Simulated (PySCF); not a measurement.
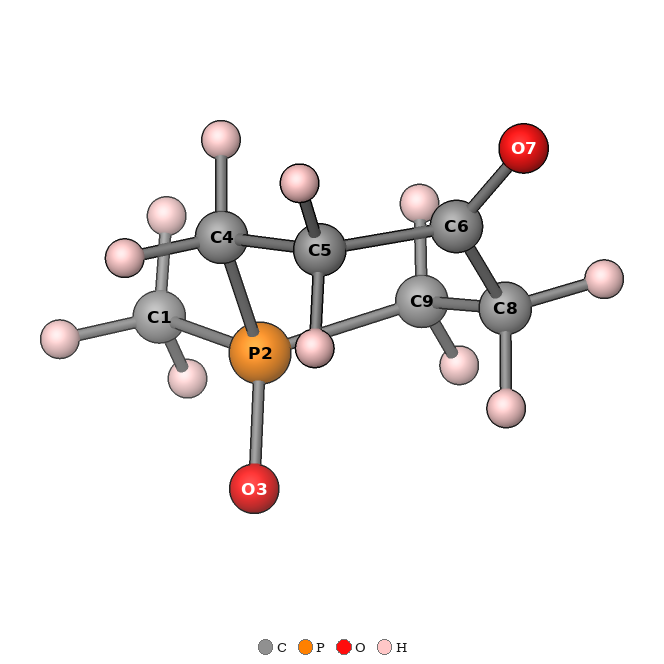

Distant atoms are faded towards the background colour. The geometry was computed by an optimisation with PBE0-D3(BJ)/def2-SVP. No frequency run is at hand to confirm it as a minimum.

Question: What is the conformation of the ring P2–C4–C5–C6–C8–C9?

Answer: It is a chair (Cremer–Pople θ = 14°, folded into 0 to 90°). The Cremer–Pople amplitude Q is 0.66 Å.

Question: Give the torsion angles round the ring, beginning with the bond from its second to its third atom.

Answer: 59°, −56°, 55°, −59°, 59°, −59°.

Question: Are the substituents other than hydrogen axial or equatorial?

Answer: C1 on P2 is equatorial; O3 on P2 is axial.

Cost: the PBE0-D3(BJ)/def2-SVP geometry optimisation behind this (20 atoms in its input) took 2.5 min of wall time on one thread of Arm Neoverse V1, with a peak memory of 0.88 GiB. The host was shared with other jobs.
